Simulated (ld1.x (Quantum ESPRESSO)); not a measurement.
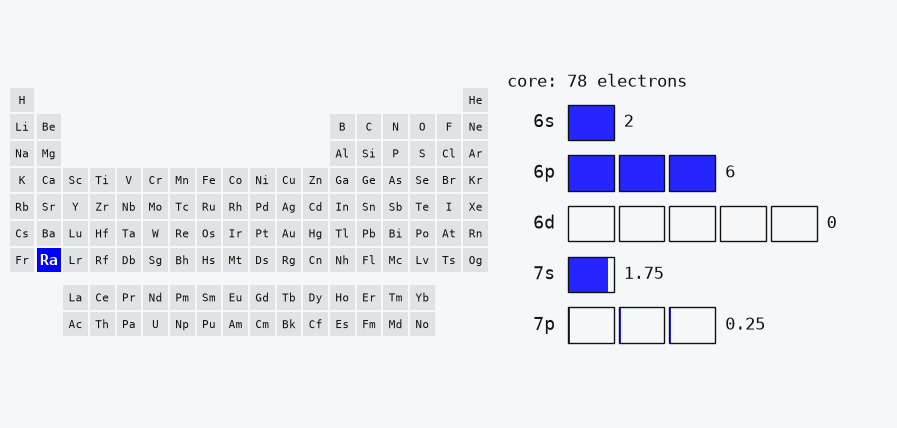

Left, the place of radium in the periodic table; right, the valence shells of the reference configuration: a box for each of the 2l + 1 orbitals, shaded by the share of the shell that is filled, with the electron count at the right.

**Pseudopotential generation: Ra (part 1 of 2)**

- system: radium (Ra, Z = 88), core [Xe] 4f14 5d10, reference valence 6s2 6p6 6d0 7s1.75 7p0.25, valence charge 10.
- method: TM potential, LDA (PZ), scalar-relativistic, made with ld1.x (Quantum ESPRESSO) 7.5

**Log**
```
     Program LD1 v.7.5
     --------------------------- All-electron run ----------------------------

     Ra
     scalar relativistic calculation

     atomic number is 88.00
     dft =PZ   lsd =0 sic =0 latt =0  beta=0.20 tr2=1.0E-14
     Exchange-correlation= PZ
                           (   1   1   0   0   0   0   0)
     mesh =1287 r(mesh) =  99.25211 a.u. xmin = -7.00 dx = 0.01250
     1 Ry =  13.60569312 eV, c = 137.03599908

     n l     nl                  e(Ry)          e(Ha)          e(eV)
     1 0     1S 1( 2.00)     -7656.0280     -3828.0140   -104165.5673
     2 0     2S 1( 2.00)     -1407.1145      -703.5573    -19144.7681
     2 1     2P 1( 6.00)     -1185.5201      -592.7601    -16129.8233
     3 0     3S 1( 2.00)      -349.0337      -174.5169     -4748.8456
     3 1     3P 1( 6.00)      -286.8201      -143.4101     -3902.3865
     4 0     4S 1( 2.00)       -85.5876       -42.7938     -1164.4785
     4 1     4P 1( 6.00)       -65.2372       -32.6186      -887.5979
     3 2     3D 1(10.00)      -229.1855      -114.5927     -3118.2274
     5 0     5S 1( 2.00)       -17.8544        -8.9272      -242.9211
     5 1     5P 1( 6.00)       -11.7575        -5.8787      -159.9683
     4 2     4D 1(10.00)       -43.5428       -21.7714      -592.4305
     6 0     6S 1( 2.00)        -2.6125        -1.3062       -35.5446
     5 2     5D 1(10.00)        -5.1166        -2.5583       -69.6148
     4 3     4F 1(14.00)       -20.0776       -10.0388      -273.1698
     6 1     6P 1( 6.00)        -1.2533        -0.6266       -17.0516
     6 2     6D 1( 0.00)        -0.1236        -0.0618        -1.6818
     7 0     7S 1( 1.75)        -0.2671        -0.1336        -3.6345
     7 1     7P 1( 0.25)        -0.0909        -0.0454        -1.2366

     final scf error:  7.3E-15 reached in  29 iterations

     Etot =  -49923.032523 Ry,  -24961.516262 Ha, -679237.460282 eV

     Ekin =   57747.419694 Ry,   28873.709847 Ha,  785693.671002 eV
     Encl = -125624.141587 Ry,  -62812.070793 Ha,-1709203.519268 eV
     Eh   =   18800.837149 Ry,    9400.418575 Ha,  255798.420709 eV
     Exc  =    -847.147780 Ry,    -423.573890 Ha,  -11526.032726 eV

     normalization and overlap integrals

     s(1S/1S) =  1.000000  <r> =   0.0146  <r2> =    0.0003  r(max) =   0.0087
     s(2S/2S) =  1.000000  <r> =   0.0612  <r2> =    0.0045  r(max) =   0.0516
     s(2P/2P) =  1.000000  <r> =   0.0564  <r2> =    0.0039  r(max) =   0.0438
     s(3S/3S) =  1.000000  <r> =   0.1579  <r2> =    0.0285  r(max) =   0.1455
     s(3P/3P) =  1.000000  <r> =   0.1612  <r2> =    0.0301  r(max) =   0.1474
     s(4S/4S) =  1.000000  <r> =   0.3440  <r2> =    0.1335  r(max) =   0.3239
     s(4P/4P) =  1.000000  <r> =   0.3690  <r2> =    0.1546  r(max) =   0.3448
     s(3D/3D) =  1.000000  <r> =   0.1463  <r2> =    0.0250  r(max) =   0.1207
     s(5S/5S) =  1.000000  <r> =   0.7309  <r2> =    0.5974  r(max) =   0.6857
     s(5P/5P) =  1.000000  <r> =   0.8254  <r2> =    0.7653  r(max) =   0.7673
     s(4D/4D) =  1.000000  <r> =   0.3845  <r2> =    0.1702  r(max) =   0.3491
     s(6S/6S) =  1.000000  <r> =   1.6705  <r2> =    3.1227  r(max) =   1.5071
     s(5D/5D) =  1.000000  <r> =   0.9962  <r2> =    1.1309  r(max) =   0.8804
     s(4F/4F) =  1.000000  <r> =   0.3877  <r2> =    0.1772  r(max) =   0.3081
     s(6P/6P) =  1.000000  <r> =   2.0945  <r2> =    4.9572  r(max) =   1.8407
     s(6D/6D) =  1.000000  <r> =   4.1554  <r2> =   20.8716  r(max) =   2.9972
     s(7S/7S) =  1.000000  <r> =   4.6489  <r2> =   24.4212  r(max) =   3.9955
     s(7P/7P) =  1.000000  <r> =   6.7681  <r2> =   52.1619  r(max) =   5.7412

     ------------------------ End of All-electron run ------------------------

     --------------------- Generating NC pseudopotential ---------------------

      Generating local potential from pseudized AE potential:
      Matching radius rcloc =   4.0500

      Local pseudo, rcloc= 4.046 Estimated cut-off energy=     1.48 Ry

      Computing core charge for nlcc:

       r > 1.45 : true rho core
      Core charge pseudized with two Bessel functions
      Integrated core pseudo-charge :  21.87

      Wfc   6S  rcut= 2.277  Using Troullier-Martins method

      Wfc   6P  rcut= 2.997  Using Troullier-Martins method

      Wfc   6D  rcut= 4.148  Using Troullier-Martins method

     ------------------- End of pseudopotential generation -------------------

     --------------------------- All-electron run ----------------------------

     Ra
     scalar relativistic calculation

     atomic number is 88.00
     dft =PZ   lsd =0 sic =0 latt =0  beta=0.20 tr2=1.0E-14
     Exchange-correlation= PZ
                           (   1   1   0   0   0   0   0)
     mesh =1287 r(mesh) =  99.25211 a.u. xmin = -7.00 dx = 0.01250
     1 Ry =  13.60569312 eV, c = 137.03599908

     n l     nl                  e(Ry)          e(Ha)          e(eV)
     1 0     1S 1( 2.00)     -7656.0280     -3828.0140   -104165.5673
     2 0     2S 1( 2.00)     -1407.1145      -703.5573    -19144.7681
     2 1     2P 1( 6.00)     -1185.5201      -592.7601    -16129.8233
     3 0     3S 1( 2.00)      -349.0337      -174.5169     -4748.8456
     3 1     3P 1( 6.00)      -286.8201      -143.4101     -3902.3865
     4 0     4S 1( 2.00)       -85.5876       -42.7938     -1164.4785
     4 1     4P 1( 6.00)       -65.2372       -32.6186      -887.5979
     3 2     3D 1(10.00)      -229.1855      -114.5927     -3118.2274
     5 0     5S 1( 2.00)       -17.8544        -8.9272      -242.9211
     5 1     5P 1( 6.00)       -11.7575        -5.8787      -159.9683
     4 2     4D 1(10.00)       -43.5428       -21.7714      -592.4305
     6 0     6S 1( 2.00)        -2.6125        -1.3062       -35.5446
     5 2     5D 1(10.00)        -5.1166        -2.5583       -69.6148
     4 3     4F 1(14.00)       -20.0776       -10.0388      -273.1698
     6 1     6P 1( 6.00)        -1.2533        -0.6266       -17.0516
     6 2     6D 1( 0.00)        -0.1236        -0.0618        -1.6818
     7 0     7S 1( 1.75)        -0.2671        -0.1336        -3.6345
     7 1     7P 1( 0.25)        -0.0909        -0.0454        -1.2366

     final scf error:  7.3E-15 reached in  29 iterations

     Etot =  -49923.032523 Ry,  -24961.516262 Ha, -679237.460282 eV

     Ekin =   57747.419694 Ry,   28873.709847 Ha,  785693.671002 eV
     Encl = -125624.141587 Ry,  -62812.070793 Ha,-1709203.519268 eV
     Eh   =   18800.837149 Ry,    9400.418575 Ha,  255798.420709 eV
     Exc  =    -847.147780 Ry,    -423.573890 Ha,  -11526.032726 eV

     normalization and overlap integrals

     s(1S/1S) =  1.000000  <r> =   0.0146  <r2> =    0.0003  r(max) =   0.0087
     s(2S/2S) =  1.000000  <r> =   0.0612  <r2> =    0.0045  r(max) =   0.0516
     s(2P/2P) =  1.000000  <r> =   0.0564  <r2> =    0.0039  r(max) =   0.0438
     s(3S/3S) =  1.000000  <r> =   0.1579  <r2> =    0.0285  r(max) =   0.1455
     s(3P/3P) =  1.000000  <r> =   0.1612  <r2> =    0.0301  r(max) =   0.1474
     s(4S/4S) =  1.000000  <r> =   0.3440  <r2> =    0.1335  r(max) =   0.3239
     s(4P/4P) =  1.000000  <r> =   0.3690  <r2> =    0.1546  r(max) =   0.3448
     s(3D/3D) =  1.000000  <r> =   0.1463  <r2> =    0.0250  r(max) =   0.1207
     s(5S/5S) =  1.000000  <r> =   0.7309  <r2> =    0.5974  r(max) =   0.6857
     s(5P/5P) =  1.000000  <r> =   0.8254  <r2> =    0.7653  r(max) =   0.7673
     s(4D/4D) =  1.000000  <r> =   0.3845  <r2> =    0.1702  r(max) =   0.3491
     s(6S/6S) =  1.000000  <r> =   1.6705  <r2> =    3.1227  r(max) =   1.5071
     s(5D/5D) =  1.000000  <r> =   0.9962  <r2> =    1.1309  r(max) =   0.8804
     s(4F/4F) =  1.000000  <r> =   0.3877  <r2> =    0.1772  r(max) =   0.3081
     s(6P/6P) =  1.000000  <r> =   2.0945  <r2> =    4.9572  r(max) =   1.8407
     s(6D/6D) =  1.000000  <r> =   4.1554  <r2> =   20.8716  r(max) =   2.9972
     s(7S/7S) =  1.000000  <r> =   4.6489  <r2> =   24.4212  r(max) =   3.9955
     s(7P/7P) =  1.000000  <r> =   6.7681  <r2> =   52.1619  r(max) =   5.7412

     ------------------------ End of All-electron run ------------------------

     Computing logarithmic derivative in   4.55594

       Warning: n=1, l=0 expected 0 nodes, found 1
       Setting wfc to zero for this iteration
       (This warning will only be printed once per wavefunction)

     Computing logarithmic derivative in   4.55594
     Computing the partial wave expansion
     R is outside the sphere for l=    0 j= 0.00
     R is outside the sphere for l=    1 j= 0.00
     R is outside the sphere for l=    2 j= 0.00

     ---------------------- Testing the pseudopotential ----------------------

     Ra
     scalar relativistic calculation

     atomic number is 88.00   valence charge is 10.00
     dft =PZ   lsd =0 sic =0 latt =0  beta=0.20 tr2=1.0E-14
     mesh =1287 r(mesh) =  99.25211 xmin = -7.00 dx = 0.01250

     n l     nl             e AE (Ry)        e PS (Ry)    De AE-PS (Ry)
     1 0     6S   1( 2.00)       -2.61248       -2.61248        0.00000
     2 1     6P   1( 6.00)       -1.25327       -1.25327        0.00000
     3 2     6D   1( 0.00)       -0.12361       -0.12361        0.00000
     2 0     7S   1( 1.75)       -0.26713       -0.25502       -0.01211  !
     3 1     7P   1( 0.25)       -0.09089       -0.08813       -0.00277

     eps = 5.7E-15  iter = 12

     Etot =  -49923.032523 Ry,  -24961.516262 Ha, -679237.460282 eV
     Etotps =   -91.708348 Ry,     -45.854174 Ha,   -1247.755637 eV

     Ekin =      10.313896 Ry,       5.156948 Ha,     140.327706 eV
     Encl =     -78.823061 Ry,     -39.411531 Ha,   -1072.442381 eV
     Ehrt =      37.246717 Ry,      18.623359 Ha,     506.767403 eV
     Ecxc =     -52.157578 Ry,     -26.078789 Ha,    -709.640002 eV
     (Ecc =     -42.448830 Ry,     -21.224415 Ha,    -577.545753 eV)
     Epseu=      -8.288322 Ry,      -4.144161 Ha,    -112.768364 eV

     ---------------------- End of pseudopotential test ----------------------
```

**Output of the test run (extracts)**
```
     ---------------------- Testing the pseudopotential ----------------------

     Ra
     scalar relativistic calculation

     atomic number is 88.00   valence charge is 10.00
     dft =PZ   lsd =0 sic =0 latt =0  beta=0.20 tr2=1.0E-14
     mesh =1287 r(mesh) =  99.25211 xmin = -7.00 dx = 0.01250

     n l     nl             e AE (Ry)        e PS (Ry)    De AE-PS (Ry)
     1 0     6S   1( 2.00)       -2.61248       -2.61248        0.00000
     2 1     6P   1( 6.00)       -1.25327       -1.25327        0.00000
     3 2     6D   1( 0.00)       -0.12361       -0.12361        0.00000
     2 0     7S   1( 1.75)       -0.26713       -0.25502       -0.01211  !
     3 1     7P   1( 0.25)       -0.09089       -0.08813       -0.00277

     eps = 5.7E-15  iter = 12

     Etot =  -49923.032528 Ry,  -24961.516264 Ha, -679237.460346 eV
     Etotps =   -91.708348 Ry,     -45.854174 Ha,   -1247.755637 eV

     Ekin =      10.313896 Ry,       5.156948 Ha,     140.327706 eV
     Encl =     -78.823061 Ry,     -39.411531 Ha,   -1072.442381 eV
     Ehrt =      37.246717 Ry,      18.623359 Ha,     506.767403 eV
     Ecxc =     -52.157578 Ry,     -26.078789 Ha,    -709.640002 eV
     (Ecc =     -42.448830 Ry,     -21.224415 Ha,    -577.545753 eV)
     Epseu=      -8.288322 Ry,      -4.144161 Ha,    -112.768364 eV

     ---------------------- End of pseudopotential test ----------------------

     ---------------------- Testing the pseudopotential ----------------------

     Ra
     scalar relativistic calculation

     atomic number is 88.00   valence charge is 10.00
     dft =PZ   lsd =0 sic =0 latt =0  beta=0.20 tr2=1.0E-14
     mesh =1287 r(mesh) =  99.25211 xmin = -7.00 dx = 0.01250

     n l     nl             e AE (Ry)        e PS (Ry)    De AE-PS (Ry)
     1 0     6S   1( 2.00)       -2.58594       -2.58753        0.00159
     2 1     6P   1( 6.00)       -1.22759       -1.22931        0.00172
     3 2     6D   1( 0.00)       -0.10564       -0.10690        0.00126
     2 0     7S   1( 2.00)       -0.25173       -0.24066       -0.01107  !
     3 1     7P   1( 0.00)       -0.07775       -0.07800        0.00025

     eps = 2.6E-15  iter = 12

     Etot =  -49923.076262 Ry,  -24961.538131 Ha, -679238.055375 eV
     Etotps =   -91.749534 Ry,     -45.874767 Ha,   -1248.316003 eV
     dEtot_ae =      -0.043734 Ry
     dEtot_ps =      -0.041186 Ry,   Delta E=      -0.002548 Ry

     Ekin =      10.308260 Ry,       5.154130 Ha,     140.251019 eV
     Encl =     -79.062890 Ry,     -39.531445 Ha,   -1075.705419 eV
     Ehrt =      37.473944 Ry,      18.736972 Ha,     509.858979 eV
     Ecxc =     -52.189827 Ry,     -26.094914 Ha,    -710.078777 eV
     (Ecc =     -42.448830 Ry,     -21.224415 Ha,    -577.545753 eV)
     Epseu=      -8.279020 Ry,      -4.139510 Ha,    -112.641805 eV

     ---------------------- End of pseudopotential test ----------------------

     ---------------------- Testing the pseudopotential ----------------------

     Ra
     scalar relativistic calculation

     atomic number is 88.00   valence charge is 10.00
     dft =PZ   lsd =0 sic =0 latt =0  beta=0.20 tr2=1.0E-14
     mesh =1287 r(mesh) =  99.25211 xmin = -7.00 dx = 0.01250

     n l     nl             e AE (Ry)        e PS (Ry)    De AE-PS (Ry)
     1 0     6S   1( 2.00)       -3.00826       -3.00811       -0.00015
     2 1     6P   1( 6.00)       -1.64451       -1.64391       -0.00060
     3 2     6D   1( 0.00)       -0.46534       -0.47228        0.00694  !
     2 0     7S   1( 1.00)       -0.58504       -0.58385       -0.00119
     3 1     7P   1( 0.00)       -0.35143       -0.36686        0.01543  !

     eps = 5.1E-15  iter =  9

     Etot =  -49922.661278 Ry,  -24961.330639 Ha, -679232.409226 eV
     Etotps =   -91.341555 Ry,     -45.670777 Ha,   -1242.765160 eV
     dEtot_ae =       0.371250 Ry
     dEtot_ps =       0.366793 Ry,   Delta E=       0.004457 Ry

     Ekin =      10.150912 Ry,       5.075456 Ha,     138.110199 eV
     Encl =     -74.951613 Ry,     -37.475807 Ha,   -1019.768648 eV
     Ehrt =      33.580744 Ry,      16.790372 Ha,     456.889297 eV
     Ecxc =     -51.820845 Ry,     -25.910422 Ha,    -705.058513 eV
     (Ecc =     -42.448830 Ry,     -21.224415 Ha,    -577.545753 eV)
     Epseu=      -8.300753 Ry,      -4.150376 Ha,    -112.937496 eV

     ---------------------- End of pseudopotential test ----------------------

     ---------------------- Testing the pseudopotential ----------------------

     Ra
     scalar relativistic calculation

     atomic number is 88.00   valence charge is 10.00
     dft =PZ   lsd =0 sic =0 latt =0  beta=0.20 tr2=1.0E-14
     mesh =1287 r(mesh) =  99.25211 xmin = -7.00 dx = 0.01250

     n l     nl             e AE (Ry)        e PS (Ry)    De AE-PS (Ry)
     1 0     6S   1( 2.00)       -3.49576       -3.49917        0.00341
     2 1     6P   1( 6.00)       -2.12167       -2.12343        0.00175
     3 2     6D   1( 0.00)       -0.86785       -0.89397        0.02612  !
     2 0     7S   1( 0.00)       -0.93102       -0.97108        0.04006  !
     3 1     7P   1( 0.00)       -0.62631       -0.70189        0.07559  !

     eps = 7.0E-15  iter = 13

     Etot =  -49921.900132 Ry,  -24960.950066 Ha, -679222.053319 eV
     Etotps =   -90.567253 Ry,     -45.283627 Ha,   -1232.230253 eV
     dEtot_ae =       1.132396 Ry
     dEtot_ps =       1.141095 Ry,   Delta E=      -0.008699 Ry

     Ekin =       9.861593 Ry,       4.930797 Ha,     134.173813 eV
     Encl =     -70.183479 Ry,     -35.091740 Ha,    -954.894882 eV
     Ehrt =      29.479732 Ry,      14.739866 Ha,     401.092186 eV
     Ecxc =     -51.381056 Ry,     -25.690528 Ha,    -699.074883 eV
     (Ecc =     -42.448830 Ry,     -21.224415 Ha,    -577.545753 eV)
     Epseu=      -8.344043 Ry,      -4.172021 Ha,    -113.526487 eV

     ---------------------- End of pseudopotential test ----------------------

     ---------------------- Testing the pseudopotential ----------------------

     Ra
     scalar relativistic calculation

     atomic number is 88.00   valence charge is 10.00
     dft =PZ   lsd =0 sic =0 latt =0  beta=0.20 tr2=1.0E-14
     mesh =1287 r(mesh) =  99.25211 xmin = -7.00 dx = 0.01250

     n l     nl             e AE (Ry)        e PS (Ry)    De AE-PS (Ry)
     1 0     6S   1( 2.00)       -2.68807       -2.68536       -0.00271
     2 1     6P   1( 6.00)       -1.32604       -1.32270       -0.00334
     3 2     6D   1( 0.00)       -0.17351       -0.17155       -0.00196
     2 0     7S   1( 1.00)       -0.30886       -0.29526       -0.01361  !
     3 1     7P   1( 1.00)       -0.12234       -0.11485       -0.00749  !

     eps = 1.1E-15  iter = 14

     Etot =  -49922.896585 Ry,  -24961.448292 Ha, -679235.610741 eV
     Etotps =   -91.578123 Ry,     -45.789062 Ha,   -1245.983842 eV
     dEtot_ae =       0.135943 Ry
     dEtot_ps =       0.130225 Ry,   Delta E=       0.005719 Ry

     Ekin =      10.335392 Ry,       5.167696 Ha,     140.620167 eV
     Encl =     -78.126180 Ry,     -39.063090 Ha,   -1062.960833 eV
     Ehrt =      36.598748 Ry,      18.299374 Ha,     497.951328 eV
     Ecxc =     -52.065572 Ry,     -26.032786 Ha,    -708.388194 eV
     (Ecc =     -42.448830 Ry,     -21.224415 Ha,    -577.545753 eV)
     Epseu=      -8.320510 Ry,      -4.160255 Ha,    -113.206310 eV

     ---------------------- End of pseudopotential test ----------------------

     ---------------------- Testing the pseudopotential ----------------------

     Ra
     scalar relativistic calculation

     atomic number is 88.00   valence charge is 10.00
     dft =PZ   lsd =0 sic =0 latt =0  beta=0.20 tr2=1.0E-14
     mesh =1287 r(mesh) =  99.25211 xmin = -7.00 dx = 0.01250

     n l     nl             e AE (Ry)        e PS (Ry)    De AE-PS (Ry)
     1 0     6S   1( 2.00)       -3.27522       -3.26493       -0.01029  !
     2 1     6P   1( 5.00)       -1.87032       -1.86408       -0.00624  !
     3 2     6D   1( 0.00)       -0.59320       -0.58890       -0.00430
     2 0     7S   1( 2.00)       -0.67574       -0.66156       -0.01417  !
     3 1     7P   1( 0.00)       -0.40827       -0.40747       -0.00081

     eps = 5.5E-15  iter =  9

     Etot =  -49921.535386 Ry,  -24960.767693 Ha, -679217.090692 eV
     Etotps =   -90.209014 Ry,     -45.104507 Ha,   -1227.356167 eV
     dEtot_ae =       1.497142 Ry
     dEtot_ps =       1.499333 Ry,   Delta E=      -0.002191 Ry

     Ekin =       9.825382 Ry,       4.912691 Ha,     133.681126 eV
     Encl =     -72.549762 Ry,     -36.274881 Ha,    -987.089791 eV
     Ehrt =      31.624929 Ry,      15.812465 Ha,     430.279083 eV
     Ecxc =     -51.509979 Ry,     -25.754989 Ha,    -700.828960 eV
     (Ecc =     -42.448830 Ry,     -21.224415 Ha,    -577.545753 eV)
     Epseu=      -7.599585 Ry,      -3.799793 Ha,    -103.397624 eV

     ---------------------- End of pseudopotential test ----------------------
```

(Continued in part 2.) Outcome of the run: generated; the pseudo-atom misses its reference levels by up to 0.16 eV (7s, which has no pseudo-wave of its own); ld1.x warns of wrong node counts.

Cost: the calculation behind this needed 3.3 s (wall time) on one thread (processor not recorded).
